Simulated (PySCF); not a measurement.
# Single-point calculation, with input and output: H$_{2}$O (charge +1)

The run: single-point calculation of H$_{2}$O, charge +1, multiplicity 2. Method and program: UKS B3LYP-D4/def2-TZVPP (PySCF 2.14.0).

The geometry comes from this level: PBE0-D4/def2-TZVPP.

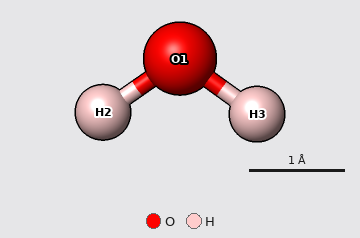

Fig. 1: The structure (ball-and-stick view, seen on its broad side; atoms are numbered from 1 in the order of the input). Bond lengths as drawn: H–O 1.00 Å.

**Input file**
```python
import json, numpy as np
from pyscf import gto, scf, dft, mp, cc, lib
mol = gto.M(atom="""
O      0.001476     0.068554    -0.000430
H     -0.832159    -0.486153    -0.001324
H      0.803397    -0.531008     0.009622
""", basis='def2-TZVPP', charge=1, spin=1, verbose=3, max_memory=4000)
def mean_field(mol):
    mf = dft.UKS(mol, xc='b3lyp').density_fit()
    mf.grids.level = 3
    mf.disp = "d4"
    mf.conv_tol = 1e-9; mf.chkfile = None; mf.max_cycle = 100
    return mf
last = {}
def solved(mol):
    mf = mean_field(mol); mf.kernel(last.get('dm'))
    if not mf.converged: mf = mf.newton().run(mf.mo_coeff, mf.mo_occ).undo_soscf()
    for _ in range(2 if mol.verbose or not last else 0):   # follow an internal instability downhill
        mo, _, stable, _ = mf.stability(return_status=True)
        if stable: break
        mf.kernel(mf.make_rdm1(mo, mf.mo_occ))
        if not mf.converged: mf = mf.newton().run(mf.mo_coeff, mf.mo_occ).undo_soscf()
    assert mf.converged
    last['dm'] = mf.make_rdm1()
    return mf
out = {}
def energy(mol, gradient=False):
    mf = out['mf'] = solved(mol)
    e = mf.e_tot
    out.update(e=e, ref=mf.e_tot)
    if not gradient: return e
    return e, mf.nuc_grad_method().kernel()
print('Total energy: %.8f Eh' % energy(mol))
mf = out.pop('mf')
out['s2'] = mf.spin_square()[0]
out['dipole'] = mf.dip_moment(unit='Debye').tolist()
out['x'] = mol.atom_coords(unit='angstrom').tolist()
json.dump(out, open('result.json', 'w'))
```

Run as:
```bash
OMP_NUM_THREADS=2 python input.py
```

**Log**
```
WARN: HOMO -0.421283052373852 >= LUMO -0.421283052373866
converged SCF energy = -76.003490166865  <S^2> = 0.7527662  2S+1 = 2.0027643
<class 'pyscf.df.df_jk.DFUKS'> wavefunction is stable in the internal stability analysis
Total energy: -76.00349017 Eh
WARN: System has nonzero charge 1; the dipole moment is origin-dependent.
Location of origin: [0. 0. 0.]
Dipole moment(X, Y, Z, Debye): -0.06683, -2.36115,  0.01928
```

**Results in brief**

| quantity | value |
| --- | --- |
| outcome | converged |
| total energy | −2068.1603 eV |
| ⟨S²⟩ | 0.753 |
| SCF solution under orbital rotations | stable |
| hardware | 2 threads of AMD EPYC (Zen 3), 189 GiB of memory available, shared host |
| wall time | 12 s (CPU time 23 s) |
| peak memory | 0.9 GiB |
